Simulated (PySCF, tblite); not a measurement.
**C₆H₁₀BFSe: geometry, infrared bands and NMR shifts**

Wanted: the infrared bands and NMR shifts of C₆H₁₀BFSe (`C=C(C)[C@@H]1C[Se][C@@H]1BF`), by calculation.

The runs use tblite 0.8.0 and PySCF 2.14.0, with density-fitted response routines of our own; the level of theory stands in each step. All values are computed, except where a source is named. Atoms count from 0, in the outputs and in this text.

## Step 1: The starting structure

19 atoms, charge 0, multiplicity 1; geometry from: force field or distance geometry start.

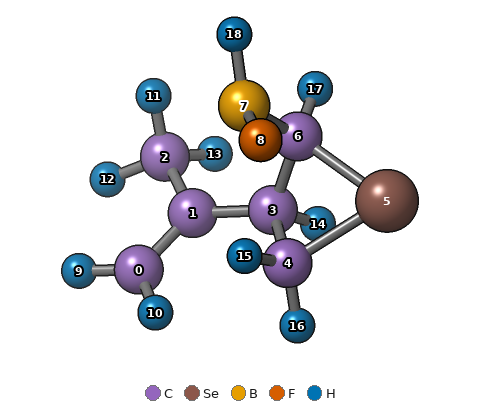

The starting geometry (carbon purple, selenium brown, boron amber, fluorine orange, hydrogen blue), atoms numbered.

## Step 2: Optimising the geometry with GFN2-xTB

Job settings and geometry (Å):

```
{"job": {"kind": "relax", "xc": "GFN2-xTB", "basis": "xTB"}, "charge": 0, "multiplicity": 1}
C     -1.606200    -0.650100     1.246800
C     -1.103300     0.043200     0.196300
C     -1.811600     1.289100    -0.153500
C      0.100100    -0.450000    -0.504100
C      0.835000    -1.617300     0.105400
Se     2.253100    -1.204200    -1.193900
C      1.320000     0.393200    -0.536600
B      1.973800     0.852000     0.831400
F      2.935400    -0.063200     1.457700
H     -2.507500    -0.263600     1.757700
H     -1.132100    -1.570200     1.554100
H     -1.292100     2.208200     0.080800
H     -2.819400     1.335200     0.365500
H     -1.955400     1.262700    -1.274800
H     -0.209500    -0.705400    -1.549100
H      1.158100    -1.490200     1.160600
H      0.276700    -2.547600    -0.117400
H      1.230900     1.195800    -1.257800
H      2.344400     1.991500     0.853700
```

Started as:

```
> OMP_NUM_THREADS=1 python probes_run.py task.json out
```

The driver reads the jobs from task.json and runs them one after another.

The log of the run:

```text
step      E/eV     max force
  0    -735.46120    3.589
  1    -736.01773    2.411
  2    -736.24796    3.647
  3    -736.42806    1.154
  4    -736.54226    0.637
  5    -736.61343    0.721
  6    -736.64073    0.540
  7    -736.67204    0.527
  8    -736.68999    0.605
  9    -736.71124    0.468
 10    -736.72702    0.403
 11    -736.74369    0.379
 12    -736.75995    0.380
 13    -736.77548    0.353
 14    -736.78877    0.312
 15    -736.80070    0.300
 16    -736.81241    0.280
 17    -736.82422    0.288
 18    -736.83595    0.433
 19    -736.84849    0.426
 20    -736.86051    0.301
 21    -736.87078    0.353
 22    -736.88005    0.304
 23    -736.88887    0.332
 24    -736.89812    0.327
 25    -736.90790    0.223
 26    -736.91676    0.182
 27    -736.92485    0.163
 28    -736.93470    0.265
 29    -736.94642    0.293
 30    -736.95712    0.279
 31    -736.95953    0.557
 32    -736.97055    0.211
 33    -736.97514    0.133
 34    -736.98133    0.136
 35    -736.98488    0.160
 36    -736.99023    0.249
 37    -736.99494    0.296
 38    -737.00202    0.245
 39    -737.00685    0.191
 40    -737.01341    0.169
 41    -737.02148    0.203
 42    -737.02877    0.217
 43    -737.03320    0.187
 44    -737.03510    0.438
 45    -737.04001    0.144
 46    -737.04401    0.120
 47    -737.04793    0.139
 48    -737.05053    0.098
 49    -737.05251    0.090
 50    -737.05415    0.107
 51    -737.05584    0.094
 52    -737.05747    0.085
 53    -737.05902    0.091
 54    -737.06070    0.104
 55    -737.06301    0.115
 56    -737.06617    0.131
 57    -737.06996    0.156
 58    -737.07305    0.168
 59    -737.07672    0.118
 60    -737.07972    0.131
 61    -737.08300    0.111
 62    -737.08544    0.109
 63    -737.08786    0.095
 64    -737.08958    0.075
 65    -737.09084    0.059
 66    -737.09159    0.056
 67    -737.09215    0.054
 68    -737.09272    0.052
 69    -737.09351    0.049
 70    -737.09424    0.064
 71    -737.09486    0.066
 72    -737.09534    0.056
 73    -737.09579    0.045
 74    -737.09619    0.039
 75    -737.09649    0.039
 76    -737.09672    0.040
 77    -737.09698    0.046
 78    -737.09729    0.044
 79    -737.09759    0.033
 80    -737.09782    0.035
 81    -737.09798    0.036
 82    -737.09816    0.031
 83    -737.09837    0.030
 84    -737.09853    0.032
 85    -737.09864    0.023
 86    -737.09872    0.021
 87    -737.09880    0.018
 88    -737.09888    0.017
 89    -737.09894    0.015
 90    -737.09898    0.014
 91    -737.09902    0.016
 92    -737.09907    0.019
 93    -737.09914    0.027
 94    -737.09921    0.024
 95    -737.09927    0.015
 96    -737.09933    0.018
 97    -737.09941    0.023
 98    -737.09954    0.039
 99    -737.09975    0.049
100    -737.10002    0.043
101    -737.10032    0.038
102    -737.10061    0.046
103    -737.10093    0.050
104    -737.10124    0.045
105    -737.10153    0.036
106    -737.10176    0.035
107    -737.10194    0.036
108    -737.10211    0.036
109    -737.10227    0.032
110    -737.10242    0.028
111    -737.10255    0.028
112    -737.10270    0.026
113    -737.10287    0.034
114    -737.10303    0.034
115    -737.10316    0.031
116    -737.10327    0.032
117    -737.10337    0.024
118    -737.10342    0.014
119    -737.10345    0.010
```

Hardware: 1 thread of Arm Neoverse N1, shared host.

Step by step: (not every step is listed)

```tsv
step	energy from step 0 (eV)	largest force (eV/Å)
0	0.0000	3.5895
1	-0.5565	2.4106
2	-0.7868	3.6472
3	-0.9669	1.1544
4	-1.0811	0.6367
5	-1.1522	0.7211
6	-1.1795	0.5402
7	-1.2108	0.5272
8	-1.2288	0.6050
18	-1.3748	0.4326
28	-1.4735	0.2653
38	-1.5408	0.2445
48	-1.5893	0.0980
58	-1.6119	0.1676
68	-1.6315	0.0525
78	-1.6361	0.0444
88	-1.6377	0.0175
98	-1.6383	0.0393
108	-1.6409	0.0357
114	-1.6418	0.0341
115	-1.6420	0.0311
116	-1.6421	0.0322
117	-1.6422	0.0239
118	-1.6422	0.0136
119	-1.6422	0.0096
```

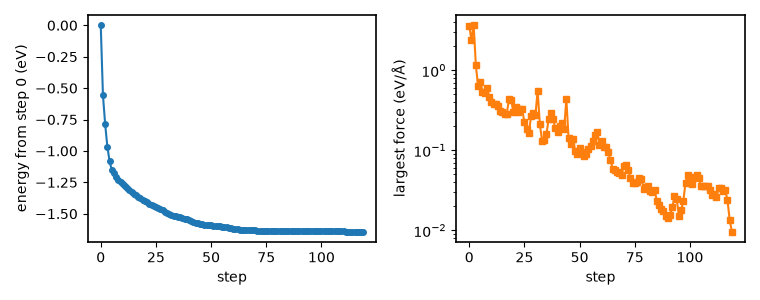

Energy and force, step by step.

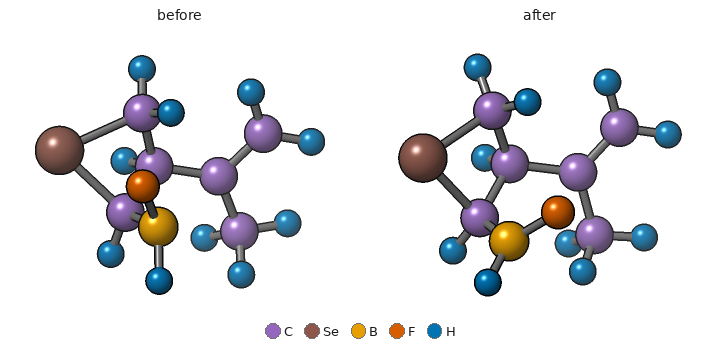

The geometry before (left) and after (right).

Close pairs (by a distance rule), those that changed most:

```tsv
bond	before (Å)	after (Å)	change (Å)
B7–F8	1.468	1.322	-0.146
Se5–C6	1.963	2.034	+0.071
C3–C6	1.483	1.538	+0.054
C2–H12	1.135	1.086	-0.048
C2–H13	1.131	1.090	-0.041
C0–C1	1.355	1.323	-0.033
C0–H9	1.106	1.076	-0.029
C1–C3	1.477	1.506	+0.028
```

The next job starts from the end point, and lists it.

## Step 3: Vibrational analysis with GFN2-xTB

Job settings and geometry (Å):

```
{"job": {"kind": "ir", "xc": "GFN2-xTB", "basis": "xTB"}, "charge": 0, "multiplicity": 1}
C     -1.652216    -0.801677     1.265810
C     -1.093541    -0.050085     0.331911
C     -1.571695     1.335752     0.018833
C      0.042846    -0.531149    -0.530721
C      0.855322    -1.719970    -0.012978
Se     2.561615    -1.034226    -0.760767
C      1.195487     0.471614    -0.705891
B      1.882547     1.100930     0.545217
F      1.530073     0.719327     1.761081
H     -2.473678    -0.440502     1.860360
H     -1.323004    -1.803981     1.477710
H     -0.765710     2.056152     0.157648
H     -2.402175     1.611492     0.662776
H     -1.896939     1.395489    -1.019970
H     -0.361358    -0.776389    -1.521040
H      0.935438    -1.739866     1.072453
H      0.577038    -2.698076    -0.400026
H      1.191264     1.037785    -1.635742
H      2.758883     1.876631     0.456202
```

The log of the run:

```text
mode    cm-1     km/mol
  1      45.6      0.05
  2      71.4      2.38
  3      96.2      3.63
  4     121.6      2.06
  5     145.2      0.36
  6     181.6      3.24
  7     201.3     11.90
  8     258.8      0.34
  9     313.2      1.25
 10     414.6      0.03
 11     429.9      4.73
 12     495.1      7.81
 13     563.4     13.02
 14     611.2      7.10
 15     659.4      8.55
 16     707.0    110.64
 17     721.6     36.62
 18     796.8      6.27
 19     862.6      2.51
 20     895.5      6.37
 21     897.3     21.80
 22     956.1      0.30
 23     982.5      7.86
 24    1007.4      3.74
 25    1020.9      1.32
 26    1036.7     28.88
 27    1052.2      5.94
 28    1061.2     11.79
 29    1117.4      1.27
 30    1141.4     20.46
 31    1219.8      6.10
 32    1236.2     13.19
 33    1246.0    154.22
 34    1290.9    170.09
 35    1308.1      8.77
 36    1398.7      7.87
 37    1419.8      3.61
 38    1427.8      2.80
 39    1478.1      5.72
 40    1484.8      5.12
 41    1729.3     23.32
 42    2620.2    124.16
 43    2898.4     28.52
 44    2980.5     22.60
 45    2992.5     13.25
 46    2996.2      5.85
 47    2996.8     42.34
 48    3010.7     27.23
 49    3050.7     25.73
 50    3112.2     19.59
 51    3133.1     46.38
```

Hardware: 1 thread of Arm Neoverse N1, shared host.

Which atoms move in the most intense modes:

```tsv
cm⁻¹	km/mol	atoms
707	110.6	H18 58 %, B7 26 %
722	36.6	H9 21 %, H10 21 %, C6 16 %
1037	28.9	H18 64 %, F8 15 %, B7 12 %
1246	154.2	B7 35 %, H17 23 %, H14 13 %, F8 11 %
1291	170.1	B7 30 %, H14 27 %, C6 23 %
2620	124.2	H18 92 %
2997	42.3	H13 32 %, H16 29 %, H11 20 %
3133	46.4	H10 57 %, H9 33 %
```

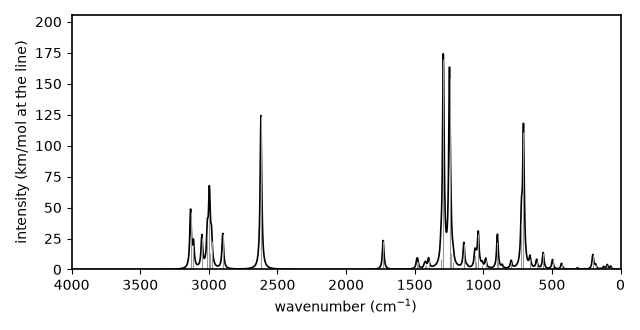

The infrared spectrum from these modes, unscaled. Lines are broadened to a width of 14 cm⁻¹ (Lorentzian).

## Step 4: Nuclear shieldings: PBE0/pcSseg-1

Same as in step 3 but for these lines:

```diff
@@ -1,2 +1,2 @@
-{"job": {"kind": "ir", "xc": "GFN2-xTB", "basis": "xTB"}, "charge": 0, "multiplicity": 1}
+{"job": {"kind": "nmr", "xc": "PBE0", "basis": "pcSseg-1"}, "charge": 0, "multiplicity": 1}
 C     -1.652216    -0.801677     1.265810
```

Level: GIAO PBE0/pcSseg-1 NMR shielding, non-relativistic, gas phase.

The log of the run:

```text
coarse grid: 73616 points
cycle   1  E = -2759.8510979593  dE =  8.318e-02  |g| = 8.594e-01  |ddm| = 4.163e+00
cycle   2  E = -2759.8058252450  dE =  4.527e-02  |g| = 8.840e-01  |ddm| = 1.138e+00
cycle   3  E = -2759.9166926594  dE = -1.109e-01  |g| = 2.059e-01  |ddm| = 8.523e-01
cycle   4  E = -2759.9238521708  dE = -7.160e-03  |g| = 4.594e-02  |ddm| = 2.043e-01
cycle   5  E = -2759.9242749209  dE = -4.228e-04  |g| = 1.517e-02  |ddm| = 5.145e-02
cycle   6  E = -2759.9243248155  dE = -4.989e-05  |g| = 4.651e-03  |ddm| = 1.666e-02
cycle   7  E = -2759.9243293000  dE = -4.484e-06  |g| = 1.604e-03  |ddm| = 6.271e-03
final grid: 156856 points
cycle   8  E = -2759.9242293389  dE =  1.375e-06  |g| = 2.831e-03  |ddm| = 5.747e-03
cycle   9  E = -2759.9242239853  dE =  5.354e-06  |g| = 5.337e-03  |ddm| = 8.848e-03
cycle  10  E = -2759.9242315297  dE = -7.544e-06  |g| = 2.823e-04  |ddm| = 5.610e-03
cycle  11  E = -2759.9242315495  dE = -1.984e-08  |g| = 4.465e-05  |ddm| = 3.266e-04
cycle  12  E = -2759.9242315499  dE = -3.542e-10  |g| = 5.629e-06  |ddm| = 3.960e-05
converged SCF energy = -2759.9242315499

GIAO shielding tensors (ppm)
atom      isotropic    diamagn.    paramagn.     s11        s22        s33       span
  0 C       71.835     252.191    -180.356    -31.742     87.845    159.402    191.144
  1 C       29.942     260.277    -230.335    -89.018     27.315    151.529    240.546
  2 C      165.126     246.544     -81.418    150.127    159.457    185.795     35.667
  3 C      140.395     244.580    -104.186    119.816    136.353    165.015     45.199
  4 C      156.077     248.881     -92.803    137.652    146.964    183.616     45.964
  5 Se    1767.408    3000.667   -1233.258   1138.324   1604.112   2559.789   1421.464
  6 C      141.044     252.576    -111.532    109.101    134.366    179.665     70.564
  7 B       68.837     187.833    -118.996     44.600     67.940     93.972     49.373
  8 F      275.314     471.102    -195.788    116.300    214.433    495.209    378.910
  9 H       26.510      30.368      -3.858     23.597     25.282     30.651      7.054
 10 H       26.897      31.998      -5.101     23.258     25.041     32.392      9.134
 11 H       29.952      30.173      -0.222     25.114     31.458     33.283      8.169
 12 H       29.952      29.426       0.526     25.930     27.997     35.930     10.000
 13 H       30.296      29.258       1.038     25.819     28.610     36.459     10.639
 14 H       27.798      31.555      -3.757     24.659     27.406     31.330      6.671
 15 H       27.859      30.980      -3.121     24.154     25.879     33.544      9.390
 16 H       28.660      30.340      -1.680     23.316     26.419     36.245     12.929
 17 H       28.207      31.669      -3.463     23.464     26.938     34.218     10.755
 18 H       26.848      28.389      -1.542     24.603     25.180     30.759      6.156
```

It took 100 s on 1 thread of Arm Neoverse N1, shared host; peak memory 0.99 GiB.

The references, computed at this level on geometries of the same kind, shield at (ppm): ¹H TMS 31.72, ¹³C TMS 186.9, ¹⁹F CFCl3 170.9, ¹¹B BF3·OEt2 100.1, ⁷⁷Se Me2Se 1758. Their shielding less the atom's gives the shift. The references are single molecules in the gas phase, so shifts against H2O, NH3, PH3, H3PO4 or CFCl3 are not on the usual liquid scales and can be off by tens of ppm. Atoms listed in one row are averaged.

```tsv
atoms	environment	σ (ppm)	δ (ppm)
C1	fully substituted alkene carbon	29.9	157.0
C0	terminal =CH2 carbon	71.8	115.1
C3	allylic sp3 CH	140.4	46.5
C6	sp3 CH bonded to B and Se	141.0	45.9
C4	sp3 CH2 bonded to Se	156.1	30.8
C2	allylic methyl carbon	165.1	21.8
H9	hydrogen on a terminal =CH2 carbon	26.51	5.21
H18	hydrogen on a boron bonded to C, F	26.85	4.87
H10	hydrogen on a terminal =CH2 carbon	26.90	4.82
H14	hydrogen on an allylic sp3 CH	27.80	3.92
H15	hydrogen on an sp3 CH2 bonded to Se	27.86	3.86
H17	hydrogen on an sp3 CH bonded to B and Se	28.21	3.51
H16	hydrogen on an sp3 CH2 bonded to Se	28.66	3.06
H11, H12, H13	hydrogen on an allylic methyl carbon	30.07	1.65
Se5	selenium bonded to 2 C, in a 4-membered ring	1767	-9
B7	boron bonded to C, F, H	68.8	31.2
F8	fluorine bonded to B	275.3	-104.4
```

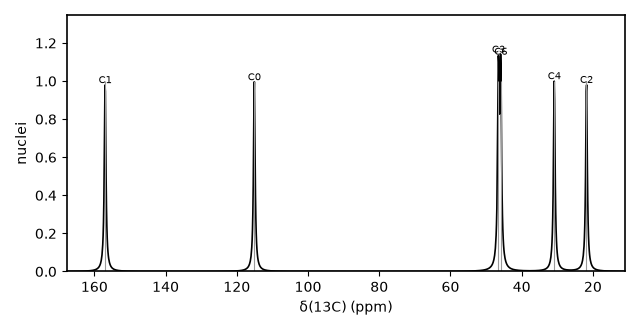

¹³C lines at the computed shifts, without couplings. Lines are broadened to a width of 0.54 ppm (Lorentzian).

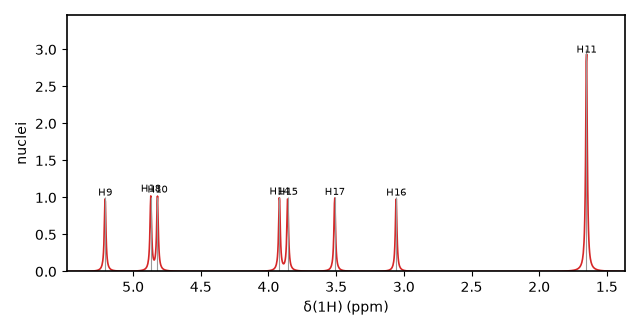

¹H lines at the computed shifts, without couplings. Lines are broadened to a width of 0.01 ppm (Lorentzian).

Charges from the same density, by scheme (e):

```tsv
atoms	Mulliken	IAO	Hirshfeld	ESP fit
C0	-0.06	-0.34	-0.12	-0.64
C1	-0.39	0.03	0.01	0.59
C2	-0.14	-0.42	-0.12	-0.76
C3	-0.14	-0.11	-0.03	-0.54
C4	-0.19	-0.35	-0.08	-0.14
Se5	-0.12	0.16	0.08	-0.04
C6	-0.42	-0.33	-0.10	-0.17
B7	0.58	0.31	0.15	0.18
F8	-0.30	-0.31	-0.13	-0.18
```

IAO charges:

C0 -0.34; C1 0.03; C2 -0.42; C3 -0.11; C4 -0.35; Se5 0.16; C6 -0.33; B7 0.31; F8 -0.31; H9 0.15; H10 0.14; H11 0.15; H12 0.15; H13 0.15; H14 0.15; H15 0.16; H16 0.16; H17 0.16; H18 -0.01

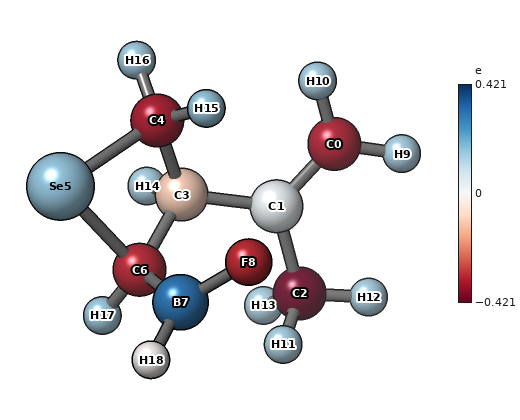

IAO charges, as colours on the atoms.

Mayer bond orders: C0–C1 2.02, C1–C2 1.06, C1–C3 0.96, C3–C4 1.00, C4–Se5 1.01, Se5–C6 0.98, C6–B7 0.88, B7–F8 1.10, C6–C3 0.96.

Ring of atoms C3, C4, Se5, C6: NICS(0) -5.2, NICS(1) -0.7, NICS(1)zz 5.9 ppm (means of both faces).

The two faces differ (NICS(1)zz 3.0 and 8.8 ppm).

## Step 5: Results

| quantity | value |
| --- | --- |
| strongest single infrared mode (GFN2-xTB) | 1291 cm⁻¹, 170 km/mol |
| zero-point energy (GFN2-xTB) | 91.3 kcal/mol |
| ¹³C shifts against TMS (PBE0/pcSseg-1) | 157.0, 115.1, 46.5, 45.9, 30.8, 21.8 ppm |
| ¹H shifts against TMS (PBE0/pcSseg-1, means over atoms taken as alike) | 5.21, 4.87, 4.82, 3.92, 3.86, 3.51, 3.06, 1.65 ppm |
| ⁷⁷Se shifts against Me2Se (PBE0/pcSseg-1) | -9 ppm |
| ¹¹B shifts against BF3·OEt2 (PBE0/pcSseg-1) | 31.2 ppm |
| ¹⁹F shifts against CFCl3 (PBE0/pcSseg-1) | -104.4 ppm |

**Reading.** The optimisation took 119 steps and gained 1.642 eV; among the close pairs (by a distance rule), B7–F8 changed most, from 1.468 to 1.322 Å. No mode is imaginary among the 51: a minimum at this level. The strongest single mode, at 1291 cm⁻¹, is spread over several atoms, B7, H14, C6 among them. GFN2-xTB is a fitted tight-binding method: band positions and strengths are rough. Its intensities can rank the bands wrongly. The most deshielded carbon is C1 (fully substituted alkene carbon), at 157.0 ppm: an sp2 carbon of a C=C bond. At PBE0/pcSseg-1: Shielding is most anisotropic at Se5 (span 1421 ppm, paramagnetic term -1233 ppm). Spin-orbit coupling is left out, which matters for shieldings and couplings at and beside the heavy atoms.
